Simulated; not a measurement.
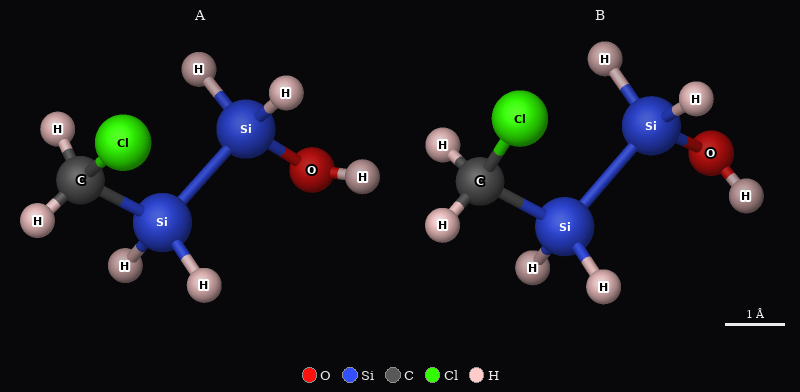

Two geometries of CH$_{7}$ClOSi$_{2}$ (coarse preliminary run), drawn at one scale. One is the start of a relaxation, the other its converged end. The picture is a ball-and-stick view, seen from a free direction.

The calculation used RKS PBE-D4/def2-SVP. Settings: force threshold 0.03 eV/Å; at most 200 steps.

> Which geometry has the lower energy?

Structure B is the relaxed one. The start comes from a force field. After 10 accepted moves (11 points after the start) the energy has fallen by 6.42 kcal/mol. The largest force component goes from 2.8 to 0.026 eV/Å. The line search rejected the trial step at point 8 of the run, counted from 0. The forces were under the threshold at step 9 (counted from 0), but the run went on from there. The atom that moves furthest after the best rigid fit is the Cl atom (0.53 Å). Largest moves by element: Cl 0.53 Å, H 0.51 Å, O 0.31 Å, Si 0.18 Å, C 0.06 Å. Some distances before and after: Si–Si 2.286 → 2.364 Å, C–H 1.039 → 1.108 Å, H–Si 1.460 → 1.509 Å, C–Si 1.876 → 1.913 Å. Bond angles that change, for instance: O–Si–H 111.1° → 105.3°, H–Si–H 103.2° → 107.8°, H–C–H 112.8° → 108.3°. Among other motions, groups turn about O–Si by about 40°.

A run of the calculation behind this (12 atoms in its input) took 18 s (wall time) on 4 threads of Arm Neoverse V1. Command: `dft run in.yaml --threads 4 --pin off --events-out ev --progress --plain --max-ram 10444MiB`. The host was shared with other jobs. The program was a development build.
